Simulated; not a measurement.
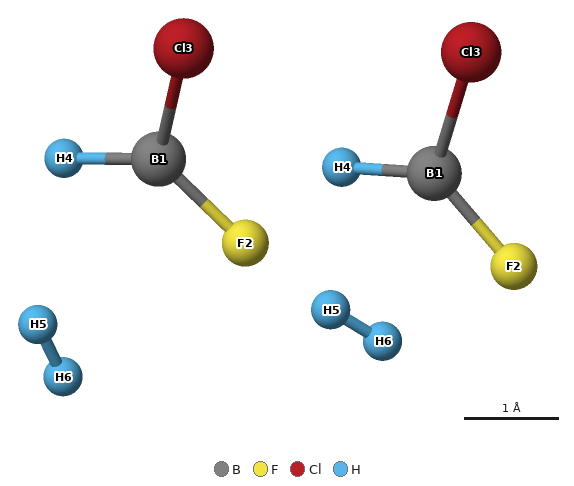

Two geometries of BH$_{3}$ClF, drawn at one scale. One is the start of a relaxation, the other its converged end. Style: ball-and-stick. Shown from a free direction.

Method: RKS PBE0-D4/def2-SVP. (no spin polarisation; force threshold 0.03 eV/Å; at most 50 steps)

### Which one is relaxed?

The left one is the relaxed one. The run was meant to prepare an end point of a later path (reaction) calculation, from a guessed geometry; whether the relaxed structure still is that end point isn't judged here. Over 11 accepted moves (17 points after the start) the energy falls by 0.156 eV. Largest force component: 1.4 eV/Å at the start, 0.0093 eV/Å at the end. The line search rejected the trial steps at points 3, 7, 10, 12, 14, 16 of the run, counted from 0. The forces were under the threshold at step 11 (counted from 0), but the run went on from there. The atom that moves furthest after the best rigid fit is H6 (0.57 Å). By element the largest moves are H 0.57 Å, F 0.41 Å, B 0.26 Å, Cl 0.05 Å. Near-neighbour distances that change, for instance: H5–H6 0.717 → 0.761 Å, B1–Cl3 1.754 → 1.746 Å, B1–F2 1.317 → 1.312 Å.

The PBE0-D4/def2-SVP relaxation behind this (6 atoms in its input) took 70 s (wall time) on one thread of Intel Xeon at 2.5 GHz (Skylake/Cascade Lake), with a peak memory of 0.14 GiB. The command was `dft run input.yaml --threads 1 --pin off --max-ram 2048MiB --backend cpu --events-out ev --progress --plain --runs-dir out`. The host was shared, so the time is rough. The program was a development build.
